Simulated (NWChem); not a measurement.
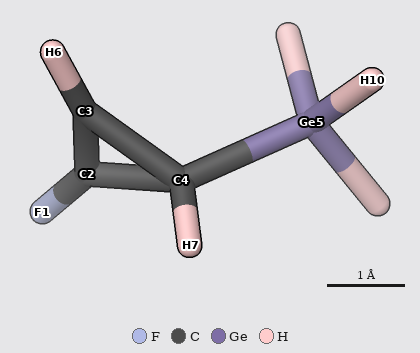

Fig. 1: The structure as given in the input (stick view, seen at a tilt; atoms are numbered from 1 in the order of the input). Sticks mark near contacts.

Energy and gradient calculation of C₃H₅FGe

- system: C₃H₅FGe
- method: HF/3-21G, RHF (NWChem 7.3.0)

The geometry comes from this level: PBE0-D4/def2-TZVP.

### Input file
```
start sp
memory 2200 mb

geometry units bohr noautosym nocenter noautoz
F     -2.75503172    -3.03773475     2.94513817
C     -1.16747280    -2.48253321     1.14196150
C      0.87456525    -2.99729461    -0.03855041
C     -0.69352949    -0.63834948    -0.86587251
Ge     0.52326516     2.79490494    -0.17876809
H      2.56851575    -4.04949411    -0.41479488
H     -1.79127139    -0.81182634    -2.61027870
H      1.94509510     2.77884227     2.35837820
H     -1.68280111     4.68859949    -0.04459754
H      2.33551252     3.65832080    -2.28694656
end

basis spherical bse
* library 3-21G
end

scf
nopen 0
rhf
thresh 1e-08
maxiter 80
noprint "final vectors analysis"
end

task scf gradient
```

Machine: 1 thread of Intel Xeon (Granite Rapids), 16 GiB of memory available, shared host.

Launched with:
```bash
nwchem sp.nw > sp.out
```

### Log
```
Northwest Computational Chemistry Package (NWChem) 7.3.0
             --------------------------------------------------------

           Job information
           ---------------

    nwchem branch   = 7.3.0
    use scalapack   = T
    input           = sp.nw
    prefix          = sp.
    data base       = ./sp.db
    status          = startup
    nproc           =        1

           Memory information
           ------------------

    heap     =     72089598 doubles =      550.0 Mbytes
    stack    =     72089595 doubles =      550.0 Mbytes
    global   =    144179200 doubles =     1100.0 Mbytes (distinct from heap & stack)
    total    =    288358393 doubles =     2200.0 Mbytes
    verify   = yes
    hardfail = no

           Directory information
           ---------------------

  0 permanent = .
  0 scratch   = .

                                NWChem Input Module
                                -------------------

                             Geometry "geometry" -> ""
                             -------------------------

 Output coordinates in a.u. (scale by  1.000000000 to convert to a.u.)

  No.       Tag          Charge          X              Y              Z
 ---- ---------------- ---------- -------------- -------------- --------------
    1 F                    9.0000    -2.75503172    -3.03773475     2.94513817
    2 C                    6.0000    -1.16747280    -2.48253321     1.14196150
    3 C                    6.0000     0.87456525    -2.99729461    -0.03855041
    4 C                    6.0000    -0.69352949    -0.63834948    -0.86587251
    5 Ge                  32.0000     0.52326516     2.79490494    -0.17876809
    6 H                    1.0000     2.56851575    -4.04949411    -0.41479488
    7 H                    1.0000    -1.79127139    -0.81182634    -2.61027870
    8 H                    1.0000     1.94509510     2.77884227     2.35837820
    9 H                    1.0000    -1.68280111     4.68859949    -0.04459754
   10 H                    1.0000     2.33551252     3.65832080    -2.28694656

      Atomic Mass
      -----------

      F                 18.998400
      C                 12.000000
      Ge                73.921900
      H                  1.007825

 Effective nuclear repulsion energy (a.u.)     313.4033442113

            Nuclear Dipole moment (a.u.)
            ----------------------------
        X                 Y               Z
 ---------------- ---------------- ----------------
   -10.5943717300    31.6527236400    19.2126566500

            XYZ format geometry
            -------------------
    10
 geometry
 F                    -1.45790011    -1.60750012     1.55850011
 C                    -0.61780004    -1.31370009     0.60430005
 C                     0.46280003    -1.58610012    -0.02040000
 C                    -0.36700003    -0.33780002    -0.45820003
 Ge                    0.27690002     1.47900011    -0.09460001
 H                     1.35920010    -2.14290015    -0.21950001
 H                    -0.94790007    -0.42960003    -1.38130010
 H                     1.02930007     1.47050011     1.24800009
 H                    -0.89050006     2.48110018    -0.02360000
 H                     1.23590009     1.93590014    -1.21020009

 ==============================================================================
                                internuclear distances
 ------------------------------------------------------------------------------
       center one      |      center two      | atomic units |       a.u.
 ------------------------------------------------------------------------------
    2 C                |   1 F                |     2.46577  |     2.46577
    3 C                |   2 C                |     2.41423  |     2.41423
    4 C                |   2 C                |     2.76713  |     2.76713
    4 C                |   3 C                |     2.95093  |     2.95093
    5 Ge               |   4 C                |     3.70674  |     3.70674
    6 H                |   3 C                |     2.02932  |     2.02932
    7 H                |   4 C                |     2.06835  |     2.06835
    8 H                |   5 Ge               |     2.90843  |     2.90843
    9 H                |   5 Ge               |     2.91047  |     2.91047
   10 H                |   5 Ge               |     2.91104  |     2.91104
 ------------------------------------------------------------------------------
                         number of included internuclear distances:         10
 ==============================================================================

 ==============================================================================
                                 internuclear angles
 ------------------------------------------------------------------------------
        center 1       |       center 2       |       center 3       |  degrees
 ------------------------------------------------------------------------------
    1 F                |   2 C                |   3 C                |   148.67
    1 F                |   2 C                |   4 C                |   142.27
    3 C                |   2 C                |   4 C                |    69.05
    3 C                |   2 C                |   4 C                |    69.05
    2 C                |   3 C                |   6 H                |   155.13
    4 C                |   3 C                |   6 H                |   143.71
    4 C                |   2 C                |   3 C                |    69.05
    2 C                |   4 C                |   5 Ge               |   122.62
    2 C                |   4 C                |   7 H                |   117.72
    3 C                |   4 C                |   5 Ge               |   120.93
    3 C                |   4 C                |   7 H                |   116.84
    5 Ge               |   4 C                |   7 H                |   114.09
    4 C                |   5 Ge               |   8 H                |   108.49
    4 C                |   5 Ge               |   9 H                |   111.25
    4 C                |   5 Ge               |  10 H                |   110.17
    8 H                |   5 Ge               |   9 H                |   109.51
    8 H                |   5 Ge               |  10 H                |   109.21
    9 H                |   5 Ge               |  10 H                |   108.20
 ------------------------------------------------------------------------------
                            number of included internuclear angles:         18
 ==============================================================================

 Summary of "ao basis" -> "" (spherical)
 ------------------------------------------------------------------------------
       Tag                 Description            Shells   Functions and Types
 ---------------- ------------------------------  ------  ---------------------
 *                           3-21G                    on all atoms

                      Basis "ao basis" -> "ao basis" (spherical)
                      -----
  [basis functions not shown]

 Summary of "ao basis" -> "ao basis" (spherical)
 ------------------------------------------------------------------------------
       Tag                 Description            Shells   Functions and Types
 ---------------- ------------------------------  ------  ---------------------
 F                           3-21G                   5        9   3s2p
 C                           3-21G                   5        9   3s2p
 Ge                          3-21G                  10       22   5s4p1d
 H                           3-21G                   2        2   2s

                                 NWChem SCF Module
                                 -----------------

  ao basis        = "ao basis"
  functions       =    68
  atoms           =    10
  closed shells   =    32
  open shells     =     0
  charge          =   0.00
  wavefunction    = RHF
  input vectors   = atomic
  output vectors  = ./sp.movecs
  use symmetry    = F
  symmetry adapt  = F

 Summary of "ao basis" -> "ao basis" (spherical)
 ------------------------------------------------------------------------------
       Tag                 Description            Shells   Functions and Types
 ---------------- ------------------------------  ------  ---------------------
 F                           3-21G                   5        9   3s2p
 C                           3-21G                   5        9   3s2p
 Ge                          3-21G                  10       22   5s4p1d
 H                           3-21G                   2        2   2s

 Forming initial guess at       0.0s

      Superposition of Atomic Density Guess
      -------------------------------------

 Sum of atomic energies:       -2279.01028124

      Non-variational initial energy
      ------------------------------

 Total energy =   -2281.613123
 1-e energy   =   -3801.055412
 2-e energy   =    1206.038945
 HOMO         =      -0.214180
 LUMO         =       0.083043

 Starting SCF solution at       0.2s

 ----------------------------------------------
         Quadratically convergent ROHF

 Convergence threshold     :          1.000E-08
 Maximum no. of iterations :           80
 Final Fock-matrix accuracy:          1.000E-10
 ----------------------------------------------

              iter       energy          gnorm     gmax       time
             ----- ------------------- --------- --------- --------
                 1    -2279.9062143929  7.97D-01  1.90D-01      0.4
                 2    -2279.9529836829  3.73D-01  7.02D-02      0.6
                 3    -2279.9619147953  2.13D-02  4.12D-03      1.1
                 4    -2279.9619722829  4.04D-04  8.74D-05      2.1
                 5    -2279.9619723123  6.03D-08  1.29D-08      3.7
                 6    -2279.9619723123  7.97D-10  1.79D-10      4.5

       Final RHF  results
       ------------------

         Total SCF energy =  -2279.961972312345
      One-electron energy =  -3801.331563884466
      Two-electron energy =   1207.966247360866
 Nuclear repulsion energy =    313.403344211254

        Time for solution =      4.4s

             Final eigenvalues
             -----------------

              1
    1 -402.6957
    2  -51.9222
    3  -45.9339
    4  -45.9337
    5  -45.9337
    6  -26.2191
    7  -11.3030
    8  -11.2114
    9  -11.2092
   10   -7.1431
   11   -5.0970
   12   -5.0968
   13   -5.0962
   14   -1.6569
   15   -1.5454
   16   -1.5450
   17   -1.5447
   18   -1.5432
   19   -1.5431
   20   -1.2083
   21   -0.8579
   22   -0.8184
   23   -0.7446
   24   -0.7212
   25   -0.7133
   26   -0.6837
   27   -0.5619
   28   -0.4898
   29   -0.4850
   30   -0.4609
   31   -0.4364
   32   -0.3449
   33    0.1609
   34    0.1691
   35    0.2018
   36    0.2211
   37    0.2834
   38    0.2935
   39    0.3168
   40    0.3264
   41    0.3498
   42    0.4273

 center of mass
 --------------
 x =  -0.16494714 y =   0.61054246 z =   0.31775889

 moments of inertia (a.u.)
 ------------------
        1146.294529796001        -286.324076017292         160.288276709122
        -286.324076017292         410.358099818879         257.102661208672
         160.288276709122         257.102661208672        1164.236939283022

  Mulliken analysis of the total density
  --------------------------------------

    Atom       Charge   Shell Charges
 -----------   ------   -------------------------------------------------------
    1 F    9     9.36   1.99  0.45  2.46  1.57  2.90
    2 C    6     5.67   1.99  0.39  1.60  0.91  0.79
    3 C    6     6.23   1.99  0.39  1.60  0.90  1.36
    4 C    6     6.64   1.99  0.34  1.56  1.14  1.61
    5 Ge  32    31.01   2.00  2.00  5.99  2.00  5.96  0.75  1.55  0.40  0.42  9.96
    6 H    1     0.73   0.45  0.28
    7 H    1     0.77   0.47  0.30
    8 H    1     1.19   0.41  0.78
    9 H    1     1.19   0.41  0.78
   10 H    1     1.19   0.41  0.78

       Multipole analysis of the density wrt the origin
       ------------------------------------------------

     L   x y z        total         open         nuclear
     -   - - -        -----         ----         -------
     0   0 0 0     -0.000000      0.000000     64.000000

     1   1 0 0      0.319820      0.000000    -10.594372
     1   0 1 0     -0.182109      0.000000     31.652724
     1   0 0 1     -0.346780      0.000000     19.212657

     2   2 0 0    -32.237243      0.000000    114.602405
     2   1 1 0     -2.053791      0.000000    123.550989
     2   1 0 1      1.249901      0.000000    -77.685979
     2   0 2 0    -32.009015      0.000000    486.489410
     2   0 1 1      1.095766      0.000000   -107.730619
     2   0 0 2    -33.275382      0.000000    109.198662

                              NWChem Gradients Module
                              -----------------------

  wavefunction    =   RHF

                         RHF ENERGY GRADIENTS

    atom               coordinates                        gradient
                 x          y          z           x          y          z
   1 F      -2.755032  -3.037735   2.945138    0.012267   0.005312  -0.015240
   2 C      -1.167473  -2.482533   1.141962   -0.020976   0.007912   0.013650
   3 C       0.874565  -2.997295  -0.038550   -0.005986   0.011349  -0.006464
   4 C      -0.693529  -0.638349  -0.865873    0.005551  -0.022539   0.018473
   5 Ge      0.523265   2.794905  -0.178768    0.001365   0.003162   0.002123
   6 H       2.568516  -4.049494  -0.414795    0.012639  -0.006399  -0.003286
   7 H      -1.791271  -0.811826  -2.610279   -0.005350   0.000305  -0.008999
   8 H       1.945095   2.778842   2.358378    0.000075   0.000662  -0.000528
   9 H      -1.682801   4.688599  -0.044598    0.000742  -0.000117  -0.000247
  10 H       2.335513   3.658321  -2.286947   -0.000328   0.000355   0.000517

                 ----------------------------------------
                 |  Time  |  1-e(secs)   |  2-e(secs)   |
                 ----------------------------------------
                 |  CPU   |       0.00   |       0.91   |
                 ----------------------------------------
                 |  WALL  |       0.00   |       0.91   |
                 ----------------------------------------

 Task  times  cpu:        5.4s     wall:        5.4s
 Total times  cpu:        5.5s     wall:        5.5s
```

### Key numbers

- outcome: converged
- total energy: −2279.961972 hartree
- basis functions: 68
- largest force: 1.525 eV/Å
- dipole moment: 1.29 D
- wall time: 6.3 s
- peak memory: 0.096 GiB
